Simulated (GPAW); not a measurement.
# Deformation density of WBr₃

WBr₃, hexagonal, space group P6₃/mcm (No. 193), with a = 7.921 Å and c = 5.239 Å. The map shows the electron density less that of free, spherical, neutral atoms set at the same places, in a plane through a W atom and its nearest neighbour. It comes from a density by PBE in GPAW (a 450 eV cutoff and 3 × 3 × 4 k-points). The geometry is the one relaxed with PBE. Red marks more electrons than in the free atoms, blue fewer; grey discs hide the 0.65 Å about each nucleus in or near the plane.

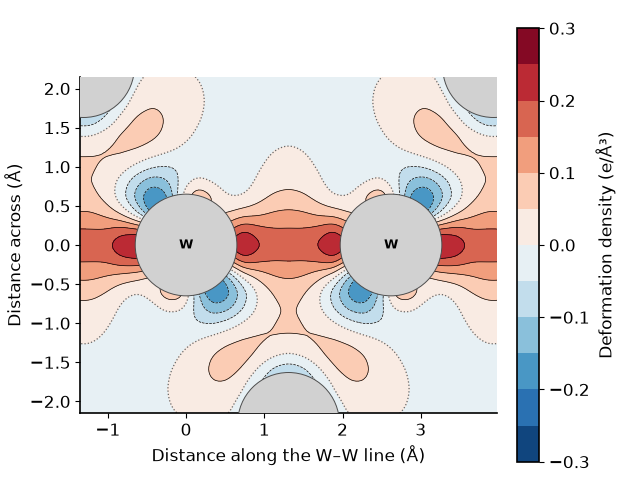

**Does electron density gather or thin out halfway between the two atoms?** It gathers: the map stands at 0.176 e/Å³ there.

**How far apart are the two atoms?** 2.62 Å, read along the horizontal axis.

**By how much does the density change from one colour step to the next?** By 0.05 e/Å³.

Counted over the region closer to an atom than to any other, the charges are Br −0.04 e and W +0.13 e (positive where electrons were lost). The structure is taken as given: this run doesn't tell whether it is the form that the compound takes at room conditions.

Values given without a source come from calculations.

Cost of the run (GPAW, SCF and density, PBE, WBr3, 8 atoms, k-mesh 4×3×3, cutoff 450 eV): 18 s of wall time on 4 MPI ranks of AMD EPYC 9B14 (Zen 4), shared host.
